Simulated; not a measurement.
Si2H8: molecular dynamics (part 1 of 3)

The run: molecular dynamics of Si2H8. Method and program: RKS PBE0/cc-pVDZ.

It belongs to a series of runs on one base structure; here: dynamics from the highest image of the converged band. Figures and captions count atoms from 1; the log counts them from 0 in places.

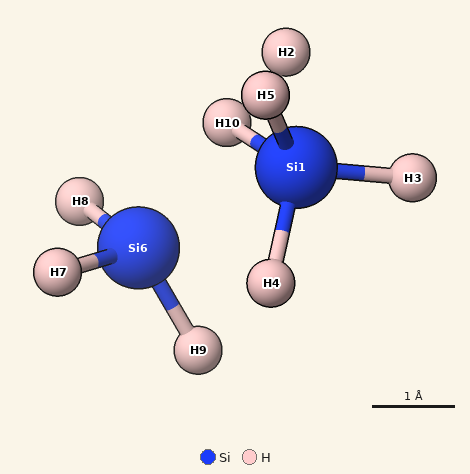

Figure 1. The input geometry (ball-and-stick view, seen at a tilt; atoms are numbered from 1 in the order of the input). Bond lengths as drawn: H–Si 1.50 to 1.64 Å.

### Input file
```yaml
crystal:
  periodic: [false, false, false]
  atoms:
    - { symbol: Si, position_ang: [-0.099747, -0.05933, -0.012597] }
    - { symbol: H, position_ang: [0.349223, -0.709708, 1.530295] }
    - { symbol: H, position_ang: [0.878645, 1.047495, 0.247605] }
    - { symbol: H, position_ang: [-1.006326, 0.53372, -1.112316] }
    - { symbol: H, position_ang: [0.322788, -1.370928, -0.607062] }
    - { symbol: Si, position_ang: [-2.535327, 0.160041, 1.081784] }
    - { symbol: H, position_ang: [-3.264692, -0.650261, 0.05386] }
    - { symbol: H, position_ang: [-3.065494, -0.166507, 2.453579] }
    - { symbol: H, position_ang: [-2.710764, 1.621735, 0.80644] }
    - { symbol: H, position_ang: [-0.765204, -0.406257, 1.445812] }
basis:
  gaussian: { orbitals: cc-pVDZ }
hamiltonian:
  xc: pbe0
md:
  timestep: 0.5
  n_steps: 200
  ensemble: nve
  temperature: 100.0
  initial_velocities: maxwell_boltzmann
  seed: 9007
```

Launched with:
```bash
dft run input.yaml --threads 2 --pin off --max-ram 3072MiB --backend cpu --events-out ev --progress --plain --runs-dir out
```

### Log
```
Engine: dft, aarch64-unknown-linux-gnu
Functional definition: PBE0
  parameter a = 0.25
  parameter kappa = 0.804
  parameter beta = 0.06672455060314922
  exchange = (1 - a)*pbe_x(kappa = kappa, mu = beta*pi^2/3) + a*exact_x
  correlation = pbe_c(beta = beta)
844 factors; integrals over basis functions are off by at most 4.3e-4 eV
mean field evaluation 1: about -15873.9599 eV, gradient 8.5e0 eV
mean field evaluation 2: about -15874.2219 eV, gradient 2.4e0 eV
mean field evaluation 4: about -15874.2452 eV, gradient 1.7e-1 eV
mean field evaluation 8: about -15874.2447 eV, gradient 1.4e-3 eV
mean field -15874.24474902 eV, -583.3677345768 hartree, gradient 7.3e-5 eV, S^2 0.000000; 0 other end points of the search recorded, 0 dependent functions left out
the calculation of the forces begins
reference -15874.24477961 eV, -583.3677357013 hartree; 18, 18 occupied and 58, 58 virtual orbitals, 844 factors
md step     0: t =     0.00 fs  T =   100.0 K  F+E_penalty+E_count = -15874.24474902 eV  E_kin = 0.103408 eV  conserved = -15874.14134102 eV  (21 SCF iters)
these checks for a lower state are left out or cut short: starts, cluster_reference, orbital_swaps, neighbouring_geometries, increment
844 factors; integrals over basis functions are off by at most 4.4e-4 eV
mean field evaluation 16: about -15874.2436 eV, gradient 3.9e-4 eV
mean field -15874.24364806 eV, -583.3676941176 hartree, gradient 1.3e-5 eV, S^2 0.000000; 0 other end points of the search recorded, 0 dependent functions left out
the calculation of the forces begins
reference -15874.24367864 eV, -583.3676952413 hartree; 18, 18 occupied and 58, 58 virtual orbitals, 844 factors
md step     1: t =     0.50 fs  T =    98.9 K  F+E_penalty+E_count = -15874.24364806 eV  E_kin = 0.102312 eV  conserved = -15874.14133571 eV  (22 SCF iters)
[... from here on the SCF iterations and repeated set-up lines of each step are left out, up to the last step ...]
md step     2: t =     1.00 fs  T =    95.8 K  F+E_penalty+E_count = -15874.24040101 eV  E_kin = 0.099084 eV  conserved = -15874.14131710 eV  (22 SCF iters)
md step     3: t =     1.50 fs  T =    90.9 K  F+E_penalty+E_count = -15874.23530802 eV  E_kin = 0.094021 eV  conserved = -15874.14128742 eV  (22 SCF iters)
md step     4: t =     2.00 fs  T =    84.7 K  F+E_penalty+E_count = -15874.22884427 eV  E_kin = 0.087594 eV  conserved = -15874.14125032 eV  (21 SCF iters)
md step     5: t =     2.50 fs  T =    77.7 K  F+E_penalty+E_count = -15874.22160272 eV  E_kin = 0.080393 eV  conserved = -15874.14121013 eV  (22 SCF iters)
md step     6: t =     3.00 fs  T =    70.6 K  F+E_penalty+E_count = -15874.21422428 eV  E_kin = 0.073053 eV  conserved = -15874.14117143 eV  (21 SCF iters)
md step     7: t =     3.50 fs  T =    64.0 K  F+E_penalty+E_count = -15874.20732623 eV  E_kin = 0.066188 eV  conserved = -15874.14113826 eV  (21 SCF iters)
md step     8: t =     4.00 fs  T =    58.3 K  F+E_penalty+E_count = -15874.20144117 eV  E_kin = 0.060329 eV  conserved = -15874.14111265 eV  (21 SCF iters)
md step     9: t =     4.50 fs  T =    54.0 K  F+E_penalty+E_count = -15874.19698008 eV  E_kin = 0.055885 eV  conserved = -15874.14109533 eV  (21 SCF iters)
md step    10: t =     5.00 fs  T =    51.4 K  F+E_penalty+E_count = -15874.19422324 eV  E_kin = 0.053138 eV  conserved = -15874.14108479 eV  (20 SCF iters)
md step    11: t =     5.50 fs  T =    50.5 K  F+E_penalty+E_count = -15874.19334394 eV  E_kin = 0.052266 eV  conserved = -15874.14107773 eV  (20 SCF iters)
md step    12: t =     6.00 fs  T =    51.6 K  F+E_penalty+E_count = -15874.19446039 eV  E_kin = 0.053391 eV  conserved = -15874.14106936 eV  (21 SCF iters)
md step    13: t =     6.50 fs  T =    54.8 K  F+E_penalty+E_count = -15874.19770966 eV  E_kin = 0.056655 eV  conserved = -15874.14105479 eV  (21 SCF iters)
md step    14: t =     7.00 fs  T =    60.2 K  F+E_penalty+E_count = -15874.20333068 eV  E_kin = 0.062302 eV  conserved = -15874.14102845 eV  (22 SCF iters)
md step    15: t =     7.50 fs  T =    68.4 K  F+E_penalty+E_count = -15874.21175026 eV  E_kin = 0.070765 eV  conserved = -15874.14098570 eV  (22 SCF iters)
md step    16: t =     8.00 fs  T =    80.0 K  F+E_penalty+E_count = -15874.22365881 eV  E_kin = 0.082736 eV  conserved = -15874.14092307 eV  (22 SCF iters)
md step    17: t =     8.50 fs  T =    96.0 K  F+E_penalty+E_count = -15874.24006892 eV  E_kin = 0.099230 eV  conserved = -15874.14083890 eV  (23 SCF iters)
md step    18: t =     9.00 fs  T =   117.6 K  F+E_penalty+E_count = -15874.26234708 eV  E_kin = 0.121613 eV  conserved = -15874.14073429 eV  (22 SCF iters)
md step    19: t =     9.50 fs  T =   146.6 K  F+E_penalty+E_count = -15874.29220556 eV  E_kin = 0.151591 eV  conserved = -15874.14061481 eV  (24 SCF iters)
md step    20: t =    10.00 fs  T =   184.8 K  F+E_penalty+E_count = -15874.33163143 eV  E_kin = 0.191139 eV  conserved = -15874.14049214 eV  (22 SCF iters)
md step    21: t =    10.50 fs  T =   234.3 K  F+E_penalty+E_count = -15874.38272006 eV  E_kin = 0.242331 eV  conserved = -15874.14038929 eV  (21 SCF iters)
md step    22: t =    11.00 fs  T =   296.9 K  F+E_penalty+E_count = -15874.44735572 eV  E_kin = 0.307012 eV  conserved = -15874.14034407 eV  (21 SCF iters)
md step    23: t =    11.50 fs  T =   373.5 K  F+E_penalty+E_count = -15874.52667924 eV  E_kin = 0.386266 eV  conserved = -15874.14041281 eV  (22 SCF iters)
md step    24: t =    12.00 fs  T =   463.8 K  F+E_penalty+E_count = -15874.62029550 eV  E_kin = 0.479627 eV  conserved = -15874.14066855 eV  (21 SCF iters)
md step    25: t =    12.50 fs  T =   564.8 K  F+E_penalty+E_count = -15874.72525589 eV  E_kin = 0.584069 eV  conserved = -15874.14118694 eV  (21 SCF iters)
md step    26: t =    13.00 fs  T =   670.2 K  F+E_penalty+E_count = -15874.83503036 eV  E_kin = 0.693017 eV  conserved = -15874.14201384 eV  (21 SCF iters)
md step    27: t =    13.50 fs  T =   769.6 K  F+E_penalty+E_count = -15874.93895772 eV  E_kin = 0.795845 eV  conserved = -15874.14311275 eV  (21 SCF iters)
md step    28: t =    14.00 fs  T =   849.7 K  F+E_penalty+E_count = -15875.02296496 eV  E_kin = 0.878668 eV  conserved = -15874.14429698 eV  (21 SCF iters)
md step    29: t =    14.50 fs  T =   896.7 K  F+E_penalty+E_count = -15875.07249983 eV  E_kin = 0.927303 eV  conserved = -15874.14519714 eV  (21 SCF iters)
md step    30: t =    15.00 fs  T =   902.0 K  F+E_penalty+E_count = -15875.07810266 eV  E_kin = 0.932787 eV  conserved = -15874.14531532 eV  (21 SCF iters)
md step    31: t =    15.50 fs  T =   868.8 K  F+E_penalty+E_count = -15875.04262019 eV  E_kin = 0.898372 eV  conserved = -15874.14424781 eV  (21 SCF iters)
md step    32: t =    16.00 fs  T =   816.6 K  F+E_penalty+E_count = -15874.98649220 eV  E_kin = 0.844392 eV  conserved = -15874.14209976 eV  (21 SCF iters)
md step    33: t =    16.50 fs  T =   779.0 K  F+E_penalty+E_count = -15874.94525715 eV  E_kin = 0.805503 eV  conserved = -15874.13975385 eV  (21 SCF iters)
md step    34: t =    17.00 fs  T =   790.4 K  F+E_penalty+E_count = -15874.95584750 eV  E_kin = 0.817307 eV  conserved = -15874.13854057 eV  (20 SCF iters)
md step    35: t =    17.50 fs  T =   868.3 K  F+E_penalty+E_count = -15875.03709350 eV  E_kin = 0.897851 eV  conserved = -15874.13924231 eV  (20 SCF iters)
md step    36: t =    18.00 fs  T =  1003.0 K  F+E_penalty+E_count = -15875.17852501 eV  E_kin = 1.037136 eV  conserved = -15874.14138949 eV  (20 SCF iters)
md step    37: t =    18.50 fs  T =  1163.7 K  F+E_penalty+E_count = -15875.34706135 eV  E_kin = 1.203342 eV  conserved = -15874.14371917 eV  (20 SCF iters)
md step    38: t =    19.00 fs  T =  1315.4 K  F+E_penalty+E_count = -15875.50539125 eV  E_kin = 1.360180 eV  conserved = -15874.14521162 eV  (21 SCF iters)
md step    39: t =    19.50 fs  T =  1433.1 K  F+E_penalty+E_count = -15875.62758765 eV  E_kin = 1.481991 eV  conserved = -15874.14559698 eV  (21 SCF iters)
md step    40: t =    20.00 fs  T =  1507.6 K  F+E_penalty+E_count = -15875.70412685 eV  E_kin = 1.558958 eV  conserved = -15874.14516875 eV  (21 SCF iters)
md step    41: t =    20.50 fs  T =  1541.5 K  F+E_penalty+E_count = -15875.73836267 eV  E_kin = 1.593994 eV  conserved = -15874.14436823 eV  (21 SCF iters)
md step    42: t =    21.00 fs  T =  1544.1 K  F+E_penalty+E_count = -15875.74024751 eV  E_kin = 1.596724 eV  conserved = -15874.14352330 eV  (21 SCF iters)
md step    43: t =    21.50 fs  T =  1526.5 K  F+E_penalty+E_count = -15875.72131190 eV  E_kin = 1.578517 eV  conserved = -15874.14279537 eV  (21 SCF iters)
md step    44: t =    22.00 fs  T =  1498.7 K  F+E_penalty+E_count = -15875.69198104 eV  E_kin = 1.549757 eV  conserved = -15874.14222391 eV  (21 SCF iters)
md step    45: t =    22.50 fs  T =  1468.9 K  F+E_penalty+E_count = -15875.66071996 eV  E_kin = 1.518928 eV  conserved = -15874.14179163 eV  (21 SCF iters)
md step    46: t =    23.00 fs  T =  1443.4 K  F+E_penalty+E_count = -15875.63410516 eV  E_kin = 1.492636 eV  conserved = -15874.14146932 eV  (21 SCF iters)
md step    47: t =    23.50 fs  T =  1427.3 K  F+E_penalty+E_count = -15875.61714136 eV  E_kin = 1.475906 eV  conserved = -15874.14123565 eV  (21 SCF iters)
md step    48: t =    24.00 fs  T =  1423.9 K  F+E_penalty+E_count = -15875.61351155 eV  E_kin = 1.472432 eV  conserved = -15874.14107970 eV  (21 SCF iters)
md step    49: t =    24.50 fs  T =  1435.8 K  F+E_penalty+E_count = -15875.62569337 eV  E_kin = 1.484695 eV  conserved = -15874.14099846 eV  (21 SCF iters)
md step    50: t =    25.00 fs  T =  1464.1 K  F+E_penalty+E_count = -15875.65496713 eV  E_kin = 1.513974 eV  conserved = -15874.14099346 eV  (21 SCF iters)
md step    51: t =    25.50 fs  T =  1508.9 K  F+E_penalty+E_count = -15875.70135972 eV  E_kin = 1.560290 eV  conserved = -15874.14106982 eV  (21 SCF iters)
md step    52: t =    26.00 fs  T =  1568.8 K  F+E_penalty+E_count = -15875.76354935 eV  E_kin = 1.622314 eV  conserved = -15874.14123511 eV  (21 SCF iters)
md step    53: t =    26.50 fs  T =  1641.3 K  F+E_penalty+E_count = -15875.83874870 eV  E_kin = 1.697250 eV  conserved = -15874.14149844 eV  (21 SCF iters)
md step    54: t =    27.00 fs  T =  1722.0 K  F+E_penalty+E_count = -15875.92259384 eV  E_kin = 1.780729 eV  conserved = -15874.14186522 eV  (21 SCF iters)
md step    55: t =    27.50 fs  T =  1805.3 K  F+E_penalty+E_count = -15876.00911682 eV  E_kin = 1.866789 eV  conserved = -15874.14232814 eV  (21 SCF iters)
md step    56: t =    28.00 fs  T =  1883.9 K  F+E_penalty+E_count = -15876.09094437 eV  E_kin = 1.948094 eV  conserved = -15874.14285052 eV  (21 SCF iters)
md step    57: t =    28.50 fs  T =  1950.1 K  F+E_penalty+E_count = -15876.15994570 eV  E_kin = 2.016595 eV  conserved = -15874.14335067 eV  (21 SCF iters)
md step    58: t =    29.00 fs  T =  1996.8 K  F+E_penalty+E_count = -15876.20854430 eV  E_kin = 2.064847 eV  conserved = -15874.14369690 eV  (21 SCF iters)
md step    59: t =    29.50 fs  T =  2019.2 K  F+E_penalty+E_count = -15876.23171769 eV  E_kin = 2.087983 eV  conserved = -15874.14373431 eV  (21 SCF iters)
md step    60: t =    30.00 fs  T =  2017.2 K  F+E_penalty+E_count = -15876.22928168 eV  E_kin = 2.085940 eV  conserved = -15874.14334184 eV  (20 SCF iters)
md step    61: t =    30.50 fs  T =  1997.0 K  F+E_penalty+E_count = -15876.20754311 eV  E_kin = 2.065012 eV  conserved = -15874.14253147 eV  (20 SCF iters)
md step    62: t =    31.00 fs  T =  1970.3 K  F+E_penalty+E_count = -15876.17895120 eV  E_kin = 2.037436 eV  conserved = -15874.14151519 eV  (20 SCF iters)
md step    63: t =    31.50 fs  T =  1951.7 K  F+E_penalty+E_count = -15876.15888323 eV  E_kin = 2.018233 eV  conserved = -15874.14065008 eV  (21 SCF iters)
md step    64: t =    32.00 fs  T =  1953.5 K  F+E_penalty+E_count = -15876.16037714 eV  E_kin = 2.020112 eV  conserved = -15874.14026493 eV  (20 SCF iters)
md step    65: t =    32.50 fs  T =  1981.4 K  F+E_penalty+E_count = -15876.18933872 eV  E_kin = 2.048875 eV  conserved = -15874.14046380 eV  (20 SCF iters)
md step    66: t =    33.00 fs  T =  2032.6 K  F+E_penalty+E_count = -15876.24296468 eV  E_kin = 2.101886 eV  conserved = -15874.14107889 eV  (21 SCF iters)
md step    67: t =    33.50 fs  T =  2098.7 K  F+E_penalty+E_count = -15876.31205326 eV  E_kin = 2.170242 eV  conserved = -15874.14181159 eV  (20 SCF iters)
md step    68: t =    34.00 fs  T =  2169.0 K  F+E_penalty+E_count = -15876.38529154 eV  E_kin = 2.242872 eV  conserved = -15874.14241968 eV  (21 SCF iters)
md step    69: t =    34.50 fs  T =  2233.9 K  F+E_penalty+E_count = -15876.45288661 eV  E_kin = 2.310082 eV  conserved = -15874.14280479 eV  (21 SCF iters)
md step    70: t =    35.00 fs  T =  2287.3 K  F+E_penalty+E_count = -15876.50821142 eV  E_kin = 2.365230 eV  conserved = -15874.14298166 eV  (21 SCF iters)
md step    71: t =    35.50 fs  T =  2325.5 K  F+E_penalty+E_count = -15876.54779429 eV  E_kin = 2.404791 eV  conserved = -15874.14300306 eV  (20 SCF iters)
md step    72: t =    36.00 fs  T =  2347.7 K  F+E_penalty+E_count = -15876.57065549 eV  E_kin = 2.427741 eV  conserved = -15874.14291405 eV  (20 SCF iters)
md step    73: t =    36.50 fs  T =  2354.7 K  F+E_penalty+E_count = -15876.57768249 eV  E_kin = 2.434942 eV  conserved = -15874.14274034 eV  (20 SCF iters)
md step    74: t =    37.00 fs  T =  2348.7 K  F+E_penalty+E_count = -15876.57124122 eV  E_kin = 2.428745 eV  conserved = -15874.14249627 eV  (20 SCF iters)
md step    75: t =    37.50 fs  T =  2333.2 K  F+E_penalty+E_count = -15876.55491688 eV  E_kin = 2.412716 eV  conserved = -15874.14220090 eV  (21 SCF iters)
md step    76: t =    38.00 fs  T =  2312.5 K  F+E_penalty+E_count = -15876.53320284 eV  E_kin = 2.391324 eV  conserved = -15874.14187848 eV  (21 SCF iters)
md step    77: t =    38.50 fs  T =  2291.4 K  F+E_penalty+E_count = -15876.51108773 eV  E_kin = 2.369529 eV  conserved = -15874.14155900 eV  (21 SCF iters)
md step    78: t =    39.00 fs  T =  2274.8 K  F+E_penalty+E_count = -15876.49356103 eV  E_kin = 2.352288 eV  conserved = -15874.14127318 eV  (21 SCF iters)
md step    79: t =    39.50 fs  T =  2266.8 K  F+E_penalty+E_count = -15876.48510633 eV  E_kin = 2.344057 eV  conserved = -15874.14104901 eV  (21 SCF iters)
md step    80: t =    40.00 fs  T =  2270.9 K  F+E_penalty+E_count = -15876.48923628 eV  E_kin = 2.348325 eV  conserved = -15874.14091103 eV  (21 SCF iters)
md step    81: t =    40.50 fs  T =  2289.2 K  F+E_penalty+E_count = -15876.50809392 eV  E_kin = 2.367215 eV  conserved = -15874.14087921 eV  (21 SCF iters)
md step    82: t =    41.00 fs  T =  2322.0 K  F+E_penalty+E_count = -15876.54212899 eV  E_kin = 2.401158 eV  conserved = -15874.14097094 eV  (21 SCF iters)
md step    83: t =    41.50 fs  T =  2367.9 K  F+E_penalty+E_count = -15876.58984187 eV  E_kin = 2.448643 eV  conserved = -15874.14119915 eV  (20 SCF iters)
md step    84: t =    42.00 fs  T =  2423.5 K  F+E_penalty+E_count = -15876.64761380 eV  E_kin = 2.506044 eV  conserved = -15874.14156974 eV  (20 SCF iters)
md step    85: t =    42.50 fs  T =  2483.0 K  F+E_penalty+E_count = -15876.70967383 eV  E_kin = 2.567599 eV  conserved = -15874.14207485 eV  (21 SCF iters)
md step    86: t =    43.00 fs  T =  2539.1 K  F+E_penalty+E_count = -15876.76830918 eV  E_kin = 2.625629 eV  conserved = -15874.14268001 eV  (21 SCF iters)
md step    87: t =    43.50 fs  T =  2583.2 K  F+E_penalty+E_count = -15876.81449713 eV  E_kin = 2.671187 eV  conserved = -15874.14331001 eV  (20 SCF iters)
md step    88: t =    44.00 fs  T =  2606.5 K  F+E_penalty+E_count = -15876.83917231 eV  E_kin = 2.695338 eV  conserved = -15874.14383475 eV  (20 SCF iters)
md step    89: t =    44.50 fs  T =  2602.5 K  F+E_penalty+E_count = -15876.83528263 eV  E_kin = 2.691206 eV  conserved = -15874.14407705 eV  (20 SCF iters)
md step    90: t =    45.00 fs  T =  2569.1 K  F+E_penalty+E_count = -15876.80046947 eV  E_kin = 2.656612 eV  conserved = -15874.14385713 eV  (21 SCF iters)
md step    91: t =    45.50 fs  T =  2511.0 K  F+E_penalty+E_count = -15876.73963900 eV  E_kin = 2.596552 eV  conserved = -15874.14308707 eV  (20 SCF iters)
md step    92: t =    46.00 fs  T =  2440.9 K  F+E_penalty+E_count = -15876.66598833 eV  E_kin = 2.524097 eV  conserved = -15874.14189125 eV  (20 SCF iters)
md step    93: t =    46.50 fs  T =  2377.2 K  F+E_penalty+E_count = -15876.59881431 eV  E_kin = 2.458167 eV  conserved = -15874.14064778 eV  (20 SCF iters)
md step    94: t =    47.00 fs  T =  2338.1 K  F+E_penalty+E_count = -15876.55765375 eV  E_kin = 2.417801 eV  conserved = -15874.13985242 eV  (20 SCF iters)
md step    95: t =    47.50 fs  T =  2335.5 K  F+E_penalty+E_count = -15876.55487870 eV  E_kin = 2.415046 eV  conserved = -15874.13983251 eV  (20 SCF iters)
md step    96: t =    48.00 fs  T =  2369.6 K  F+E_penalty+E_count = -15876.59086390 eV  E_kin = 2.450330 eV  conserved = -15874.14053358 eV  (20 SCF iters)
md step    97: t =    48.50 fs  T =  2430.3 K  F+E_penalty+E_count = -15876.65473873 eV  E_kin = 2.513160 eV  conserved = -15874.14157884 eV  (20 SCF iters)
md step    98: t =    49.00 fs  T =  2502.1 K  F+E_penalty+E_count = -15876.72989920 eV  E_kin = 2.587362 eV  conserved = -15874.14253718 eV  (19 SCF iters)
md step    99: t =    49.50 fs  T =  2569.8 K  F+E_penalty+E_count = -15876.80050080 eV  E_kin = 2.657350 eV  conserved = -15874.14315128 eV  (19 SCF iters)
md step   100: t =    50.00 fs  T =  2622.8 K  F+E_penalty+E_count = -15876.85558551 eV  E_kin = 2.712203 eV  conserved = -15874.14338219 eV  (19 SCF iters)
md step   101: t =    50.50 fs  T =  2656.2 K  F+E_penalty+E_count = -15876.89001410 eV  E_kin = 2.746693 eV  conserved = -15874.14332105 eV  (19 SCF iters)
md step   102: t =    51.00 fs  T =  2669.3 K  F+E_penalty+E_count = -15876.90334667 eV  E_kin = 2.760260 eV  conserved = -15874.14308695 eV  (19 SCF iters)
md step   103: t =    51.50 fs  T =  2664.6 K  F+E_penalty+E_count = -15876.89815410 eV  E_kin = 2.755383 eV  conserved = -15874.14277135 eV  (19 SCF iters)
md step   104: t =    52.00 fs  T =  2646.0 K  F+E_penalty+E_count = -15876.87862356 eV  E_kin = 2.736195 eV  conserved = -15874.14242820 eV  (19 SCF iters)
md step   105: t =    52.50 fs  T =  2618.4 K  F+E_penalty+E_count = -15876.84967234 eV  E_kin = 2.707587 eV  conserved = -15874.14208513 eV  (19 SCF iters)
md step   106: t =    53.00 fs  T =  2586.5 K  F+E_penalty+E_count = -15876.81644365 eV  E_kin = 2.674685 eV  conserved = -15874.14175857 eV  (20 SCF iters)
md step   107: t =    53.50 fs  T =  2555.4 K  F+E_penalty+E_count = -15876.78398310 eV  E_kin = 2.642522 eV  conserved = -15874.14146155 eV  (21 SCF iters)
```

Time and hardware: the PBE0/cc-pVDZ dynamics run behind this (10 atoms in its input) took 4.2 min of wall time on 2 threads of Arm Neoverse V1, with a peak memory of 0.17 GiB. The host was shared, so the time is rough. The program was a development build.
